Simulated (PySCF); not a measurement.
## Electronic structure of C7H8FN in real space

```xyz
17

C    -2.2686    0.7315   -0.2890
C    -1.3931   -0.3345    0.3580
C    -0.0341   -0.4250   -0.3243
C     0.9993   -1.3250    0.2977
C     1.9074   -0.3516    0.4705
C     3.2160   -0.2823    0.9570
N     4.2892   -0.2082    1.3565
C     0.9782    0.7260   -0.0592
F     1.4041    1.3998   -1.1690
H    -3.2325    0.7851    0.2100
H    -1.7935    1.7075   -0.2272
H    -2.4369    0.5011   -1.3384
H    -1.2514   -0.1094    1.4177
H    -1.8823   -1.3083    0.2871
H    -0.1607   -0.5961   -1.3960
H     0.9853   -2.3720    0.5361
H     0.6665    1.4735    0.6757
```

Geometry: GFN2-xTB.

Method: PySCF 2.14.0, wB97X-D/def2-SVPD, SCF density, gas phase.

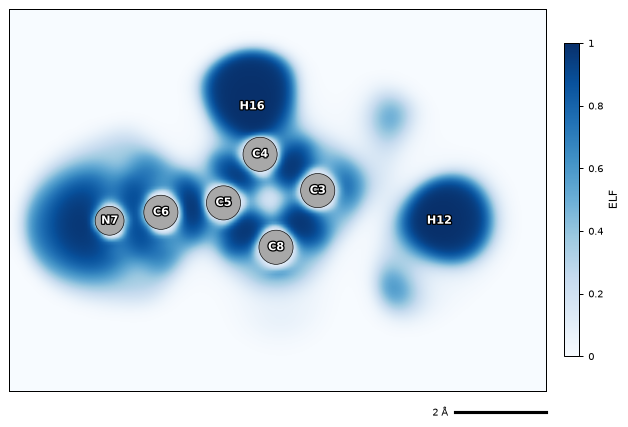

Figure 1. ELF on the plane of atoms C4, C5 and C6. Grey discs cover the atomic cores.

Question: Read the bonding off the picture.

Answer: The section cuts through C, N and H sites.
C–N (1.15 Å): the ELF peaks at about 0.85 between the atoms: a multiple bond.
C–C (1.34 Å): the ELF peaks at about 0.90 between the atoms (a short, multiple covalent bond).
C–H (1.07 Å): the ELF climbs to about 1 towards the hydrogen, as it does in any bond to H; a covalent bond by its length.
C–C (1.40 Å): the ELF peaks at about 0.95 between the atoms (localised, covalent bonding).
C–C (1.50 Å): the ELF peaks at about 0.95 between the atoms, as expected for a shared electron pair.
The ELF also peaks beside N7, away from the bonds: lone-pair regions.

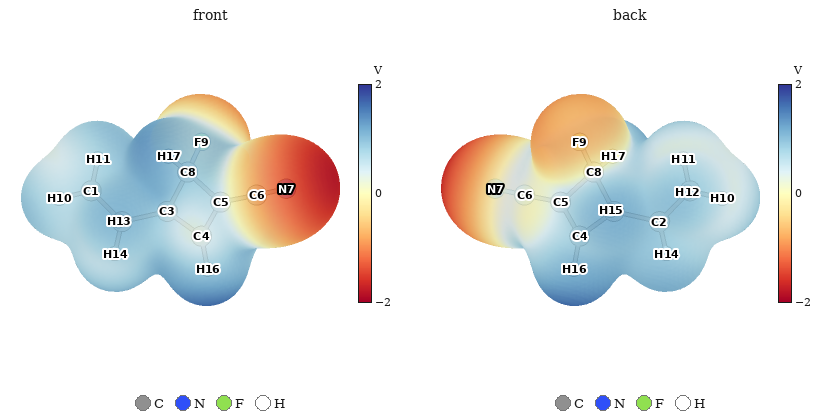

Figure 2. The electrostatic potential painted on the density surface at 0.002 e/bohr³, seen from the front and from behind; red is negative and blue positive.

Question: Describe the electrostatic potential map.

Answer: The most negative region (about −1.8 V, or −42 kcal/mol for a unit charge) lies over N7, the most positive (about +1.6 V, or +37 kcal/mol for a unit charge) over H16. N7 is a likely acceptor of a hydrogen bond.

Question: What dipole moment does the calculation give?

Answer: Its dipole moment is 5.29 D.

Run time: the TDDFT wB97X-D/def2-SVPD run behind this (17 atoms in its input) took 60 s of wall time on one thread of Arm Neoverse V2, with a peak memory of 1.1 GiB. The host was shared with other jobs, which can slow a run.
